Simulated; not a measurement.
# Mg2GaC6N6: from a guess to a relaxed structure, part 2 of 3

Where does this trial cell of Mg2GaC6N6 go when cell and atoms are let free?

DFT PBE, scalar-relativistic, plane waves, PAW.

### 4 Coarse relaxation

The input, input.yaml:

```yaml
crystal:
  lattice:
    - [0.0, 5.141, 5.141]
    - [5.141, 0.0, 5.141]
    - [5.141, 5.141, 0.0]
  atoms:
    - { symbol: Mg, position: [0.5, 0.5, 0.5] }
    - { symbol: Mg, position: [0.75, 0.75, 0.75] }
    - { symbol: Ga, position: [0.0, 0.0, 0.0] }
    - { symbol: C, position: [0.81560008, 0.18439992, 0.18439992], spin: 1.0 }
    - { symbol: C, position: [0.18439992, 0.18439992, 0.81560008], spin: 1.0 }
    - { symbol: C, position: [0.81560008, 0.18439992, 0.81560008], spin: 1.0 }
    - { symbol: C, position: [0.18439992, 0.81560008, 0.81560008], spin: 1.0 }
    - { symbol: C, position: [0.81560008, 0.81560008, 0.18439992], spin: 1.0 }
    - { symbol: C, position: [0.18439992, 0.81560008, 0.18439992], spin: 1.0 }
    - { symbol: "N", position: [0.70180899, 0.29819101, 0.29819101], spin: 1.0 }
    - { symbol: "N", position: [0.29819101, 0.29819101, 0.70180899], spin: 1.0 }
    - { symbol: "N", position: [0.70180899, 0.29819101, 0.70180899], spin: 1.0 }
    - { symbol: "N", position: [0.29819101, 0.70180899, 0.70180899], spin: 1.0 }
    - { symbol: "N", position: [0.70180899, 0.70180899, 0.29819101], spin: 1.0 }
    - { symbol: "N", position: [0.29819101, 0.70180899, 0.29819101], spin: 1.0 }
basis:
  ecutwfc: 420
kpoints:
  mp_grid: { grid: [4, 4, 4] }
hamiltonian:
  xc: pbe
scf:
  occupations: { method: gaussian, width: 0.1 }
  lower_state_search: "off"
output:
  forces: true
  stress: true
  eigenvalues: true
  populations: true
magnetization:
  spin_polarized: true
relax:
  adjacent_minimum: "off"
  f_tol: 0.04
  max_steps: 70
  cell: { stress_tol: 0.4 }
```

Launch:

```console
> dft run input.yaml --threads 1 --pin off --max-ram 2560MiB --backend cpu --events-out ev --progress --plain --runs-dir out
```

Output:

```text
Warning: RAYON_NUM_THREADS=1 ignored (pool sized by the plan → 1); use --threads N
Engine: dft, aarch64-unknown-linux-gnu
Pseudopotentials: kind: paw
Pseudopotential: Mg, paw, valence charge 10, recommended cutoff 420 eV (normal), Mg.paw
Pseudopotential: Ga, paw, valence charge 13, recommended cutoff 420 eV (normal), Ga.paw
Pseudopotential: C, paw, valence charge 4, recommended cutoff 420 eV (normal), C.paw
Pseudopotential: N, paw, valence charge 5, recommended cutoff 420 eV (normal), N.paw
Functional definition: PBE
  parameter kappa = 0.804
  parameter beta = 0.06672455060314922
  exchange = pbe_x(kappa = kappa, mu = beta*pi^2/3)
  correlation = pbe_c(beta = beta)
Crystal: 15 atoms, lattice volume = 271.752 Å³
Basis set: ecut = 420 eV, 5209 PW (Γ), exchange–correlation on 100×100×100 points (8 copies of the dense FFT grid, shifted against one another)
Bands: 65, of which v1, the nominal top of the filled ones, is band 44 counted from 1 (43 counted from 0)
Symmetry: 24 space group operations
Space group: F-43m (ITA 216), of the structure as read, at distance tolerance 6.5e-5 Å
Magnetic group: BNS 216.74 (UNI 1576), of the structure as read, at distance tolerance 6.5e-5 Å
k-points: 8 of 64 (time reversal used)
Non-local potential: Mg, projectors of the file, l = 0: 3, l = 1: 2, l = 2: 1
Non-local potential: Ga, projectors of the file, l = 0: 2, l = 1: 2, l = 2: 3, l = 3: 1
Non-local potential: C, projectors of the file, l = 0: 2, l = 1: 2, l = 2: 1
Non-local potential: N, projectors of the file, l = 0: 2, l = 1: 2, l = 2: 1
PAW form: soft (Blöchl's): semilocal exchange-correlation on the pseudo side does not see the compensation charge
PAW one-centre angular grid: Mg, 110 points (default); XC on 64 Gauss nodes
PAW one-centre angular grid: Ga, 590 points (default); XC on 64 Gauss nodes
PAW one-centre angular grid: C, 110 points (default); XC on 64 Gauss nodes
PAW one-centre angular grid: N, 110 points (default); XC on 64 Gauss nodes
Starting moments: Σ|m| = 12 μB on 12 of 15 sites
Initial wavefunctions: pseudopotential atomic-orbital guess
Functional: x = pbe(κ = 0.804, μ = 0.2195149727645171), c = pbe(β = 0.06672455060314922)
SCF iter   1: F=—  HF=-11437.660911 eV  |F-HF|=—  |Δ(HF+E_count)|=         —  Δρ=8.46e-2 (↑5.14e-2 ↓8.46e-2)  dr2=2.40e1  dr2_m=6.06e0  M=0.438 μB ∫|m|=1.034 μB  β_m=0.30  ethr=3.10e-3  ⟨swp⟩=6.8  Hψ=4658  notcnv=0  defer=3
preconditioner: auto → none  [metal: Δε(μ)=0.024 eV  Ē_g=10.992 eV  σ=0.100 eV  W_gap=0.13  n_scr=58 (ndim 8)  ℏωp=15.8 eV  f_vac=0.155  D(μ)=5.99/eV (n_scr^D=26)  sad-step TF]
SCF iter   2: F=—  HF=-11435.979536 eV  |F-HF|=—  |Δ(HF+E_count)|=    1.68e0  Δρ=5.98e-2 (↑3.60e-2 ↓5.98e-2)  dr2=1.27e1  dr2_m=3.07e0  M=0.449 μB ∫|m|=0.942 μB  β_m=0.30  ethr=3.10e-3  ⟨swp⟩=2.0  Hψ=1828  notcnv=0  defer=200
SCF iter   3: F=—  HF=-11432.317744 eV  |F-HF|=—  |Δ(HF+E_count)|=    3.66e0  Δρ=2.59e-2 (↑2.59e-2 ↓2.47e-2)  dr2=9.44e-1  dr2_m=1.50e0  M=0.529 μB ∫|m|=0.897 μB  β_m=0.30  ethr=3.10e-3  ⟨swp⟩=3.8  Hψ=2618  notcnv=0  defer=196
SCF iter   4: F=—  HF=-11432.603475 eV  |F-HF|=—  |Δ(HF+E_count)|=   2.86e-1  Δρ=1.87e-2 (↑1.87e-2 ↓1.79e-2)  dr2=3.55e-1  dr2_m=7.59e-1  M=0.614 μB ∫|m|=0.884 μB  β_m=0.30  ethr=1.09e-3  ⟨swp⟩=3.3  Hψ=1830  notcnv=0  defer=208
SCF iter   5: F=—  HF=-11432.850157 eV  |F-HF|=—  |Δ(HF+E_count)|=   2.47e-1  Δρ=1.29e-2 (↑1.29e-2 ↓1.23e-2)  dr2=2.42e-2  dr2_m=3.89e-1  M=0.714 μB ∫|m|=0.907 μB  β_m=0.30  ethr=4.08e-4  ⟨swp⟩=3.1  Hψ=1508  notcnv=0  defer=208
SCF iter   6: F=—  HF=-11432.990805 eV  |F-HF|=—  |Δ(HF+E_count)|=   1.41e-1  Δρ=9.14e-3 (↑9.14e-3 ↓9.01e-3)  dr2=8.57e-3  dr2_m=2.03e-1  M=0.848 μB ∫|m|=0.984 μB  β_m=0.30  ethr=2.79e-5  ⟨swp⟩=2.1  Hψ=1620  notcnv=0  defer=203
SCF iter   7: F=—  HF=-11433.080912 eV  |F-HF|=—  |Δ(HF+E_count)|=   9.01e-2  Δρ=6.60e-3 (↑6.60e-3 ↓6.56e-3)  dr2=3.53e-4  dr2_m=1.08e-1  M=0.938 μB ∫|m|=1.035 μB  β_m=0.30  ethr=9.85e-6  ⟨swp⟩=2.1  Hψ=1388  notcnv=0  defer=203
Mixer restart at iter 7: flushing history
spin-set hold released at iteration 7 (site moments contracting): the magnetisation degrees of freedom join the quasi-Newton model from the next iteration; the mixer history was flushed
SCF iter   8: F=—  HF=-11433.136259 eV  |F-HF|=—  |Δ(HF+E_count)|=   5.53e-2  Δρ=4.79e-3 (↑4.78e-3 ↓4.79e-3)  dr2=1.44e-4  dr2_m=5.70e-2  M=0.971 μB ∫|m|=1.042 μB  β_m=0.65  ethr=4.06e-7  ⟨swp⟩=2.8  Hψ=1788  notcnv=0  defer=203
SCF iter   9: F=—  HF=-11433.208600 eV  |F-HF|=—  |Δ(HF+E_count)|=   7.23e-2  Δρ=2.62e-4 (↑2.62e-4 ↓1.89e-4)  dr2=1.79e-4  dr2_m=8.46e-5  M=1.000 μB ∫|m|=1.009 μB  β_m=0.60  ethr=1.65e-7  ⟨swp⟩=3.8  Hψ=2577  notcnv=0  defer=205
SCF iter  10: F=—  HF=-11433.208620 eV  |F-HF|=—  |Δ(HF+E_count)|=   2.04e-5  Δρ=1.90e-4 (↑1.06e-4 ↓1.90e-4)  dr2=2.03e-4  dr2_m=3.04e-5  M=1.000 μB ∫|m|=1.007 μB  β_m=0.55  ethr=1.65e-7  ⟨swp⟩=2.2  Hψ=1612  notcnv=0  defer=203
SCF iter  11: F=—  HF=-11433.208620 eV  |F-HF|=—  |Δ(HF+E_count)|=   2.01e-7  Δρ=1.22e-4 (↑1.22e-4 ↓6.45e-5)  dr2=8.18e-5  dr2_m=1.41e-5  M=1.000 μB ∫|m|=1.007 μB  β_m=0.51  ethr=1.65e-7  ⟨swp⟩=2.0  Hψ=1404  notcnv=0  defer=203
SCF iter  12: F=—  HF=-11433.208436 eV  |F-HF|=—  |Δ(HF+E_count)|=   1.85e-4  Δρ=5.77e-5 (↑5.77e-5 ↓3.82e-5)  dr2=4.50e-6  dr2_m=4.99e-6  M=1.000 μB ∫|m|=1.006 μB  β_m=0.55  ethr=9.40e-8  ⟨swp⟩=2.0  Hψ=1335  notcnv=0  defer=203
SCF iter  13: F=—  HF=-11433.208440 eV  |F-HF|=—  |Δ(HF+E_count)|=   4.05e-6  Δρ=3.01e-5 (↑3.01e-5 ↓1.52e-5)  dr2=9.37e-7  dr2_m=1.19e-6  M=1.000 μB ∫|m|=1.005 μB  β_m=0.56  ethr=5.17e-9  ⟨swp⟩=2.0  Hψ=1405  notcnv=0  defer=203
SCF iter  14: F=—  HF=-11433.208441 eV  |F-HF|=—  |Δ(HF+E_count)|=   1.12e-6  Δρ=9.95e-6 (↑9.95e-6 ↓7.30e-6)  dr2=2.75e-8  dr2_m=1.84e-7  M=1.000 μB ∫|m|=1.005 μB  β_m=0.78  ethr=1.15e-10  ⟨swp⟩=11.4  Hψ=6156  notcnv=0
iter 15 did not close the SCF: its close was put off for a magnetic moment that had not settled (scf_convergence_deferred on its scf_iter line)
SCF iter  15: F=-11433.208441 eV  HF=-11433.208441 eV  |F-HF|=4.30e-9  |Δ(HF+E_count)|=   2.16e-7  Δρ=2.18e-6 (↑2.18e-6 ↓1.87e-6)  dr2=2.83e-9  dr2_m=9.57e-9  M=1.000 μB ∫|m|=1.005 μB  β_m=0.81  ethr=3.16e-11  ⟨swp⟩=4.2  Hψ=3179  notcnv=0
iter 16 did not close the SCF: its close was put off for a magnetic moment that had not settled (scf_convergence_deferred on its scf_iter line)
SCF iter  16: F=-11433.208441 eV  HF=-11433.208441 eV  |F-HF|=3.73e-10  |Δ(HF+E_count)|=   1.10e-8  Δρ=5.05e-7 (↑5.05e-7 ↓4.59e-7)  dr2=2.03e-10  dr2_m=5.30e-10  M=1.000 μB ∫|m|=1.005 μB  β_m=0.88  ethr=3.25e-12  ⟨swp⟩=1.0  Hψ=2869  notcnv=0
SCF iter  17: F=-11433.208441 eV  HF=-11433.208441 eV  |F-HF|=3.64e-12  |Δ(HF+E_count)|=  7.53e-10  Δρ=9.78e-8 (↑9.29e-8 ↓9.78e-8)  dr2=2.43e-11  dr2_m=1.77e-11  M=1.000 μB ∫|m|=1.005 μB  ethr=1.00e-12  ⟨swp⟩=1.0  Hψ=2637  notcnv=0
SCF 1 converged in 17 iterations: F = -11433.208441 eV  dr2 = 2.43e-11
relax step   1: F+E_penalty+E_count = -11433.20844129 eV  Δ(F+E_penalty+E_count) = +0.000e0 eV  max|allowed force component| = 4.353e0 eV/Å  Δτ_max = 0.0000 Å  P = +10.653 GPa  Ω = 271.752 Å³  (17 SCF iters, accepted)
[... from here on, the SCF cycles and remarks between the steps are left out ...]
relax step   2: F+E_penalty+E_count = -11435.27916139 eV  Δ(F+E_penalty+E_count) = -2.071e0 eV  max|allowed force component| = 1.317e0 eV/Å  Δτ_max = 0.0665 Å  P = +3.915 GPa  Ω = 297.230 Å³  energy of the carried Pulay correction = -5.006e-2 eV  (10 SCF iters, dr2 threshold 1.50e-6 eV, accepted)
relax step   3: F+E_penalty+E_count = -11435.63735290 eV  Δ(F+E_penalty+E_count) = -3.582e-1 eV  max|allowed force component| = 2.290e-1 eV/Å  Δτ_max = 0.0304 Å  P = +0.985 GPa  Ω = 314.047 Å³  energy of the carried Pulay correction = -8.073e-2 eV  (9 SCF iters, dr2 threshold 1.50e-6 eV, accepted)
relax step   4: F+E_penalty+E_count = -11435.51326111 eV  Δ(F+E_penalty+E_count) = +1.241e-1 eV  max|allowed force component| = 2.209e0 eV/Å  Δτ_max = 0.0246 Å  P = -2.640 GPa  Ω = 322.720 Å³  energy of the carried Pulay correction = -9.588e-2 eV  (10 SCF iters, dr2 threshold 1.50e-6 eV, rejected (line search))
relax step   5: F+E_penalty+E_count = -11435.65980325 eV  Δ(F+E_penalty+E_count) = -2.245e-2 eV  max|allowed force component| = 7.756e-2 eV/Å  Δτ_max = 0.0131 Å  P = +0.168 GPa  Ω = 318.262 Å³  energy of the carried Pulay correction = -8.815e-2 eV  (11 SCF iters, accepted)
relax step   6: F+E_penalty+E_count = -11435.65911256 eV  Δ(F+E_penalty+E_count) = +6.907e-4 eV  max|allowed force component| = 5.857e-3 eV/Å  Δτ_max = 0.0035 Å  P = +0.008 GPa  Ω = 319.400 Å³  energy of the carried Pulay correction = -9.013e-2 eV  (8 SCF iters, dr2 threshold 3.76e-7 eV, accepted)
relax step   7: F+E_penalty+E_count = -11435.85711879 eV  Δ(F+E_penalty+E_count) = -1.980e-1 eV  max|allowed force component| = 1.375e-2 eV/Å  Δτ_max = 0.0000 Å  P = +0.795 GPa  Ω = 319.400 Å³  stress off target by 7.95e-1 GPa  SCF on the basis re-selected at this cell (its energy is not comparable with the rows above)  (8 SCF iters)
relax step   8: F+E_penalty+E_count = -11435.86289553 eV  Δ(F+E_penalty+E_count) = -5.777e-3 eV  max|allowed force component| = 4.666e-3 eV/Å  Δτ_max = 0.0053 Å  P = +0.148 GPa  Ω = 324.547 Å³  energy of the carried Pulay correction = -9.483e-3 eV  (7 SCF iters, dr2 threshold 1.50e-6 eV, accepted)
relax step   9: F+E_penalty+E_count = -11435.87245334 eV  Δ(F+E_penalty+E_count) = -9.558e-3 eV  max|allowed force component| = 4.402e-3 eV/Å  Δτ_max = 0.0000 Å  P = +0.157 GPa  Ω = 324.547 Å³  stress off target by 1.57e-1 GPa  SCF on the basis re-selected at this cell (its energy is not comparable with the rows above)  (5 SCF iters)
basis re-selected at this cell: Δ(F+E_penalty+E_count) = -9.558e-3 eV, ΔP = +0.009 GPa vs the last step (what re-selecting the basis moved, of the pressure what is left beyond the Pulay correction that the steps carried, after the strain that the cell walked since its last selection, with what the two solves' SCF thresholds leave and, on support functions, any second-order correction that the steps lacked; it is no measure of the basis error at this ecutwfc). This SCF's stress stands 1.57e-1 GPa from its target on what of the cell is left free (relax.cell.stress_tol is 4.00e-1 GPa) and its largest allowed force component is 4.40e-3 eV/Å (relax.f_tol is 4.00e-2 eV/Å): within both
SCF converged after 5 iterations
Magnetization: 1.0000 μB (44.0000 up, 43.0000 down)
Absolute magnetization: 1.0056 μB (∫|ρ↑−ρ↓|, with the PAW one-centre terms)
Spin contamination: 0.0008 ħ² per cell (⟨S²⟩ above its minimum at these occupations)
Per-site moments (μB) at R_I (Å): [(2.8488004772116586e-5, 0.8899136732493675), (0.7152452156751131, 1.6082279978515328), (0.0018833714541168737, 0.879256766402069), (0.0008421716487561838, 0.4807819605329813), (0.0008421716487561705, 0.48078196053298106), (0.0008421716487561968, 0.48078196053298144), (0.0008421716487561955, 0.48078196053298144), (0.0008421716487561686, 0.48078196053298144), (0.0008421716487561333, 0.4807819605329813), (0.0040183882621096815, 0.4807819605329813), (0.004018388262109634, 0.48078196053298106), (0.004018388262109663, 0.48078196053298144), (0.004018388262109692, 0.48078196053298144), (0.004018388262109652, 0.48078196053298144), (0.004018388262109655, 0.4807819605329813)]
Free energy (F): -11435.872453 eV
Harris-Foulkes:  -11435.872453 eV  (|F-HF|=8.01e-8)
Internal energy: -11435.872453 eV  (E = F + TS)
E sigma→0 (E₀):  -11435.872453 eV
Fermi energy:    0.055627 eV
--- Per-component energies (eV) ---
  E_band       = -1331.024864
  E_kinetic    = 1547.217083
  E_local      = -10866.536735  (includes V_loc(G=0)·N_el)
  E_nonlocal   = 1079.601699
  E_hartree    = 4232.945839
  E_xc         = -753.042221
  E_vxc        = -916.233206  (∫ρ·V_xc dr)
  E_paw        = -3943.538721  (= ΣΔE_a)
  E_vpaw       = -640.965604  (= ΣTr[D̂ρ^β])
  E_aug_tail   = 0.000577  (compensation charges beyond the density's cutoff)
  E_ewald      = -2732.519975
  E_smearing   = -0.000000  (= −TS)
  E_closure    = -0.000000  (closes the sum)
  Σ components = -11435.872453   (vs F -11435.872453, Δ=0.00e0)
--- Forces (eV/Å), atoms counted from 1 ---
  atom   1  Mg     0.00000000     0.00000000     0.00000000
  atom   2  Mg     0.00000000     0.00000000     0.00000000
  atom   3  Ga     0.00000000    -0.00000000    -0.00000000
  atom   4  C     -0.00440218    -0.00000000    -0.00000000
  atom   5  C     -0.00000000     0.00000000    -0.00440218
  atom   6  C      0.00000000     0.00440218     0.00000000
  atom   7  C      0.00440218     0.00000000     0.00000000
  atom   8  C      0.00000000     0.00000000     0.00440218
  atom   9  C     -0.00000000    -0.00440218     0.00000000
  atom  10  N     -0.00267376     0.00000000     0.00000000
  atom  11  N      0.00000000     0.00000000    -0.00267376
  atom  12  N     -0.00000000     0.00267376     0.00000000
  atom  13  N      0.00267376    -0.00000000    -0.00000000
  atom  14  N     -0.00000000    -0.00000000     0.00267376
  atom  15  N      0.00000000    -0.00267376    -0.00000000
  max |Σ_I F_I| component: 9.54e-18 eV/Å
--- Stress (GPa, compression-positive) ---
        0.156769       0.000000      -0.000000
        0.000000       0.156769       0.000000
       -0.000000       0.000000       0.156769
  P = ⅓ Tr σ = 0.1568 GPa (1.568 kbar)
--- Band table (eV; the first three rows and the last of 16) ---
  k-point 0 ↑: bands = ["-77.4875", "-73.2490", "-44.2527", "-44.2527", "-44.2527", "-40.0053", "-40.0053", "-40.0053", "-17.0441", "-16.8821", "-16.8821", "-16.8821", "-16.8230", "-16.8230", "-13.6568", "-13.6568", "-13.4904", "-13.4904", "-13.4904", "-8.8547", "-6.1758", "-6.1758", "-6.1758", "-6.0927", "-4.8019", "-4.8019", "-3.7347", "-3.7347", "-3.7347", "-3.6841", "-3.6841", "-3.6841", "-2.8913", "-2.8913", "-2.8913", "-2.8850", "-2.8850", "-2.8850", "-2.4440", "-2.4440", "-2.4440", "-1.4502", "-1.4502", "-0.8207", "3.4286", "3.4286", "3.4286", "4.2778", "4.2778", "4.2778", "4.8374", "4.9346", "4.9346", "4.9346", "5.7474", "5.7474", "5.7474", "7.0082", "7.0657", "7.0657", "7.0657", "7.4731", "7.4731", "8.6174", "8.6174"]
[... 3 lines left out ...]
--- Relaxed structure (7 steps of the walk, 6 accepted, 2 SCFs on fresh bases) ---
  F+E_penalty+E_count = -11435.87245334 eV   max|allowed force component| = 4.402e-3 eV/Å   (the final SCF, on the basis selected at the relaxed cell)
  cell:  # Å, volume = 324.5474 Å³
    - [1.7145721596147702e-32, 5.454430061053135, 5.454430061053135]
    - [5.454430061053135, 1.1311622598936686e-32, 5.454430061053135]
    - [5.454430061053135, 5.454430061053135, 3.33736535610111e-33]
  atoms:
    - { symbol: Mg, position: [0.49999999999999994, 0.49999999999999994, 0.49999999999999994] }
    - { symbol: Mg, position: [0.7499999999999998, 0.7499999999999998, 0.7499999999999998] }
    - { symbol: Ga, position: [-7.310965826265743e-20, -2.8119099331786975e-20, -1.5184313639166634e-19] }
    - { symbol: C, position: [0.8046054738024677, 0.19539452619753211, 0.19539452619753211] }
    - { symbol: C, position: [0.1953945261975321, 0.1953945261975321, 0.8046054738024678] }
    - { symbol: C, position: [0.8046054738024677, 0.19539452619753217, 0.8046054738024677] }
    - { symbol: C, position: [0.19539452619753217, 0.8046054738024677, 0.8046054738024677] }
    - { symbol: C, position: [0.8046054738024677, 0.8046054738024677, 0.19539452619753217] }
    - { symbol: C, position: [0.19539452619753211, 0.8046054738024677, 0.19539452619753211] }
    - { symbol: N, position: [0.6977627778206387, 0.3022372221793612, 0.3022372221793613] }
    - { symbol: N, position: [0.3022372221793612, 0.3022372221793612, 0.6977627778206387] }
    - { symbol: N, position: [0.6977627778206386, 0.30223722217936133, 0.6977627778206386] }
    - { symbol: N, position: [0.30223722217936133, 0.6977627778206386, 0.6977627778206386] }
    - { symbol: N, position: [0.6977627778206386, 0.6977627778206386, 0.30223722217936133] }
    - { symbol: N, position: [0.3022372221793612, 0.6977627778206387, 0.3022372221793613] }
--- Löwdin populations: 15 sites ---
  site symbol       q [e]    m [muB]
     0     Mg      8.4658    -0.0002
     1     Mg      9.0166     0.9465
     2     Ga     12.6667     0.0029
     3      C      4.0325    -0.0007
     4      C      4.0325    -0.0007
     5      C      4.0325    -0.0007
     6      C      4.0325    -0.0007
     7      C      4.0325    -0.0007
     8      C      4.0325    -0.0007
     9      N      5.3292     0.0075
    10      N      5.3292     0.0075
    11      N      5.3292     0.0075
    12      N      5.3292     0.0075
    13      N      5.3292     0.0075
    14      N      5.3292     0.0075
  spilling = 0.007825 (of n_electrons = 87.000000)
```

It took 8.9 min on 1 thread of Arm Neoverse N1, shared host; peak memory 0.76 GiB.

The steps of the relaxation:

| step | E - E(step 1) (eV/cell) | largest force component (eV/Å) | pressure (GPa) | volume (Å³) |
| --- | --- | --- | --- | --- |
| 1 | 0.0000 | 4.3532 | 10.65 | 271.75 |
| 2 | -2.0707 | 1.3168 | 3.92 | 297.23 |
| 3 | -2.4289 | 0.2290 | 0.99 | 314.05 |
| 4 | -2.3048 | 2.2091 | -2.64 | 322.72 |
| 5 | -2.4514 | 0.0776 | 0.17 | 318.26 |
| 6 | -2.4507 | 0.0059 | 0.01 | 319.40 |
| 7 | -2.6487 | 0.0138 | 0.80 | 319.40 |
| 8 | -2.6545 | 0.0047 | 0.15 | 324.55 |
| 9 | -2.6640 | 0.0044 | 0.16 | 324.55 |

Step 1 is the start. Steps 7, 9 each repeat the geometry before them on a plane-wave basis chosen anew, so the energy can jump there without any move. Step 4 was tried and not accepted.

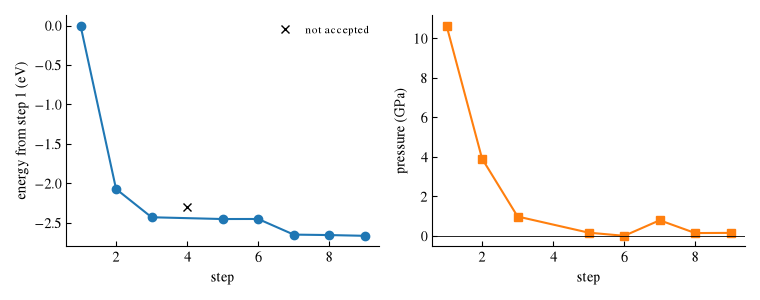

Energy and pressure along the relaxation.

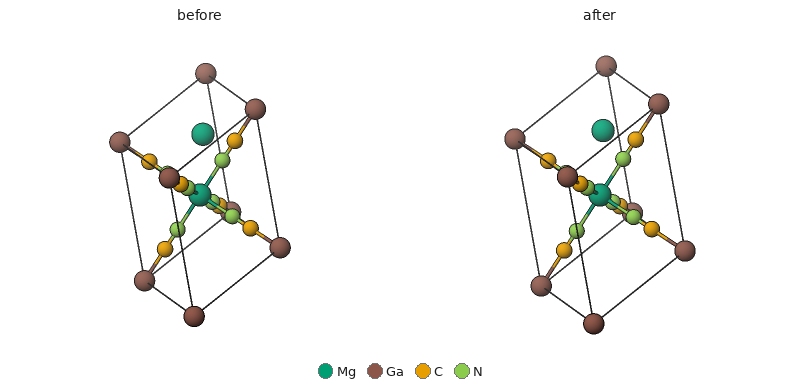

The structure before (left) and after (right) the relaxation, drawn at the same scale.

|  | before | after | change |
| --- | --- | --- | --- |
| a (Å) | 7.270 | 7.714 | +6.1 % |
| b (Å) | 7.270 | 7.714 | +6.1 % |
| c (Å) | 7.270 | 7.714 | +6.1 % |
| volume (Å³/atom) | 18.12 | 21.64 | +19.4 % |
| shortest distance (Å) | 1.170 | 1.166 | -0.4 % |
| space group (0.01 Å) | F-43m | F-43m | same |

The run keeps the 24 symmetry operations of the start, so it could not have lowered the symmetry.

Per atom:

```
atom  moment in the atom's sphere (μB)  Löwdin electrons
 Mg1                              0.00              8.47
 Mg2                              0.72              9.02
 Ga3                              0.00             12.67
  C4                              0.00              4.03
  C5                              0.00              4.03
  C6                              0.00              4.03
  C7                              0.00              4.03
  C8                              0.00              4.03
  C9                              0.00              4.03
 N10                              0.00              5.33
 N11                              0.00              5.33
 N12                              0.00              5.33
 N13                              0.00              5.33
 N14                              0.00              5.33
 N15                              0.00              5.33
```

The Löwdin counts miss 0.68 of the 87 electrons, which the atomic orbitals do not span, so they are no charges.

(Part 2 of 3 ends here.)
